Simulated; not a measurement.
# A YN/CaO heterostructure: alignment and tunnelling, part 6 of 6

Wanted: offsets, T(E) and decay with thickness for YN/CaO. The lead is YN rock salt(001) and the layer set into it CaO rock salt(001), on a common net of side 3.415 Å (-1.6 % and +0.0 % against typed lattice constants near PBE's). Layer spacings come from each crystal relaxed along the normal on that net, and the joins take the mean spacing. The first steps treat the bulk crystals alone. r2SCAN has lattice constants of its own, so the true strain differs.

r2SCAN DFT, plane waves, PAW files (the session's first sound run).

So far. Step 14 (T(E) with relaxed joins, stack YN 8 / CaO 5, barrier …): At the listed wavevectors the lead's channels close after -0.30 eV and open again at +0.25 eV (grid energies). At +0.45 eV, 0.2 eV over the upper of these grid energies, the mean transmission is 0.0011, and at -0.50 eV it is 2.4e-4. In the worse lead the potential repeats within 4.2 meV, which the program lets pass. Step 15 (Band offsets on the relaxed joins): The valence offset is -2.28 eV.

## Step 16: The same cell, other settings

This step: r2SCAN DFT, plane waves, PAW files; ballistic transmission by layer matching, the first crystal as both leads; changed: output.transmission.e_range = [-0.02, 0.02], output.transmission.de = 0.01.

System of this step: YN (8) / CaO (1). The cell holds 18 atoms: 8 N, 8 Y, 1 O and 1 Ca. Its edges and angles: a = 3.415 Å, b = 3.415 Å, c = 22.243 Å, α = 85.6°, β = 85.6°, γ = 90.0°. Regions: 0: YN, 16 atoms (8 N and 8 Y); 1: CaO, 2 atoms (1 O and 1 Ca). The structure's axis is c.

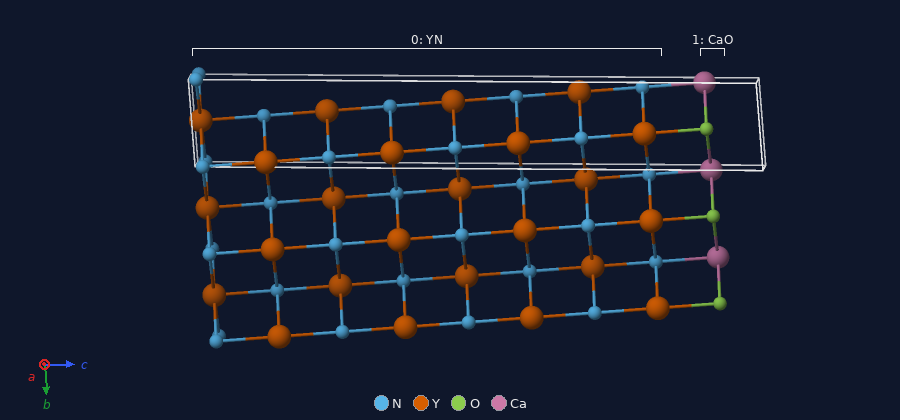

The cell of this step (nitrogen blue, yttrium orange, oxygen green, calcium pink). 1×3×1 cells are drawn. Some periodic images of atoms are drawn too.

This run repeats an earlier one, its twin (the barrier run, YN 8 / CaO 1), with two settings changed (output.transmission.e_range, output.transmission.de; files written aside). The setting was drawn as a possible misstep, on purpose. Where the input is shown as a difference, that is against the step before, not the twin.

input.yaml

```yaml
crystal:
  lattice:
    - [3.415, 0.0, 0.0]
    - [0.0, 3.415, 0.0]
    - [1.7075, 1.7075, 22.11144667]
  atoms:
    - { symbol: "N", position: [0.0, 0.0, 0.0] }
    - { symbol: "Y", position: [0.5, 0.5, 0.0] }
    - { symbol: "N", position: [0.444250807, 0.444250807, 0.1114983859] }
    - { symbol: "Y", position: [-0.055749193, -0.055749193, 0.1114983859] }
    - { symbol: "N", position: [-0.1114983859, -0.1114983859, 0.2229967719] }
    - { symbol: "Y", position: [0.3885016141, 0.3885016141, 0.2229967719] }
    - { symbol: "N", position: [0.3327524211, 0.3327524211, 0.3344951578] }
    - { symbol: "Y", position: [-0.1672475789, -0.1672475789, 0.3344951578] }
    - { symbol: "N", position: [-0.2229967719, -0.2229967719, 0.4459935437] }
    - { symbol: "Y", position: [0.2770032281, 0.2770032281, 0.4459935437] }
    - { symbol: "N", position: [0.2212540352, 0.2212540352, 0.5574919296] }
    - { symbol: "Y", position: [-0.2787459648, -0.2787459648, 0.5574919296] }
    - { symbol: "N", position: [-0.3344951578, -0.3344951578, 0.6689903156] }
    - { symbol: "Y", position: [0.1655048422, 0.1655048422, 0.6689903156] }
    - { symbol: "N", position: [0.1097556493, 0.1097556493, 0.7804887015] }
    - { symbol: "Y", position: [-0.3902443507, -0.3902443507, 0.7804887015] }
    - { symbol: O, position: [-0.4451221754, -0.4451221754, 0.8902443507] }
    - { symbol: Ca, position: [0.0548778246, 0.0548778246, 0.8902443507] }
kpoints:
  mp_grid: { grid: [8, 8, 1] }
scf:
  occupations: { method: fermi_dirac, width: 0.02585 }
  max_iter: 120
hamiltonian:
  xc: r2scan
output:
  eigenvalues: true
  transmission:
    leads: [[6, 8]]
    kpoints: [[0.0, 0.0], [0.5, 0.5]]
    e_range: [-0.02, 0.02]
    de: 0.01
  write_potential: true
  write_density: true
  volumetric_format: npy
```

The run is started by

```
dft run input.yaml --threads 4 --pin off --max-ram 10240MiB --backend cpu --events-out ev --progress --plain --runs-dir out
```

Numbers of over 12 decimals in the logs are rounded to 6 here.

What it wrote:

```text
[...]
Crystal: 18 atoms, lattice volume = 257.869 Å³
Basis set: ecut = 500 eV, 6557 PW (Γ), exchange–correlation on 100×100×720 points (64 copies of the dense FFT grid, shifted against one another)
Bands: 90, of which v1, the nominal top of the filled ones, is band 72 counted from 1 (71 counted from 0)
Symmetry: 4 space group operations
k-points: 21 of 64
[...]
SCF iter   1: F=—  HF=-36381.097208 eV  |F-HF|=—  |Δ(HF+E_count)|=         —  Δρ=1.12e-2  dr2=4.89e-1  dr2_τ=8.09e-1  ethr=1.77e-3  ⟨swp⟩=7.3  Hψ=7548  notcnv=0  defer=59
[...]
SCF iter   9: F=-36381.619565 eV  HF=-36381.619565 eV  |F-HF|=6.26e-10  |Δ(HF+E_count)|=   2.27e-8  Δρ=2.05e-6  dr2=1.07e-8  dr2_τ=1.74e-9  ethr=6.94e-11  ⟨swp⟩=2.2  Hψ=3634  notcnv=0
SCF 1 converged in 9 iterations: F = -36381.619565 eV  dr2 = 1.07e-8
[...]
transmission: 8 of 62 steps passed
transmission: 16 of 62 steps passed
[...]
transmission: 62 of 62 steps passed
SCF converged after 9 iterations
Free energy (F): -36381.619565 eV
[...]
Internal energy: -36381.619565 eV  (E = F + TS)
E sigma→0 (E₀):  -36381.619565 eV
Entropy (-TS):   -0.000000 eV (-0.000 meV/atom)
Fermi energy:    12.101047 eV
[...]
--- Band table (eV; the first three rows and the last of 21) ---
  k-point 0: bands = [... 68 lower, 11.6415, 11.6417, 11.7815, 11.7816, 12.4118, 12.5407, 12.8677, 13.1156, ... 14 higher]
  k-point 1: bands = [... 68 lower, 11.1805, 11.2222, 11.3320, 11.4089, 13.2495, 13.3460, 13.6108, 13.8123, ... 14 higher]
  k-point 2: bands = [... 68 lower, 10.4356, 10.5000, 10.5029, 10.9654, 14.7511, 14.8281, 15.0423, 15.2147, ... 14 higher]
  k-point 20: bands = [... 68 lower, 11.0977, 11.2135, 11.2864, 11.3411, 12.4337, 12.6555, 12.9496, 13.4116, ... 14 higher]
--- Transmission ---
  basis      : 121 plane waves across, 31 finite elements along
  points     : 2, as listed
[...]
channels       : 0.000000e0 a spin
    conductance    : none, crystal 0 has no channel at the energies, or these end too early or step too widely for 300 K: set another output.transmission.e_range or a lower de, or, where they end at an eighth of basis.ecutwfc, a higher one
    slowest decay  : 0.0773 /Å at (0.5000, 0.5000)
  junction   : crystal 0 to crystal 0, 8.82 to 28.46 Å
    transmission   : 0.000000e0 a spin
[...]
```

Wall time 17 s (4 threads of Arm Neoverse V2, shared host); peak memory 1.7 GiB; 68 s of CPU time.

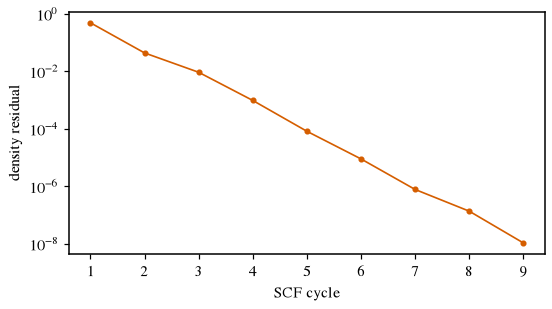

Residual by cycle in this run.

The run finished. A setting was moved off its sound value on purpose, so it serves as a test and not as the result.

The fault put into the input: a range too narrow for a conductance (output.transmission.e_range = [-0.02, 0.02] and output.transmission.de = 0.01).

## Step 17: Summary of results

```yaml
valence_band_offset_barrier_less_lead: -1.99 eV
conduction_band_offset_barrier_less_lead: 1.67 eV
valence_band_offset_relaxed_joins: -2.28 eV
conduction_band_offset_relaxed_joins: 1.38 eV
```

What this shows: On joins as laid the valence offset is -1.99 eV and the conduction offset +1.67 eV. The second crystal's gap straddles the lead's (type I), so it is a barrier for electrons and for holes. The offsets join the lowest edges, whatever their valley, so carriers of one wavevector can meet a higher barrier. On relaxed joins the offsets are -2.28 and +1.38 eV, of the same type. r2SCAN still narrows gaps, if less than LDA and GGA do, and that error enters the offsets. The transmission is the mean over the listed wavevectors alone, without spin-orbit coupling.

[Logs are printed without paths, hosts, clocks, repeated set-up lines and the standing remarks that a program may print on its own settings, such as how far it seeks lower states.]

[Hosts, paths, dates, database ids (printed as entryN), source tags and the programs' standing remarks are cut or masked in the printed files.]
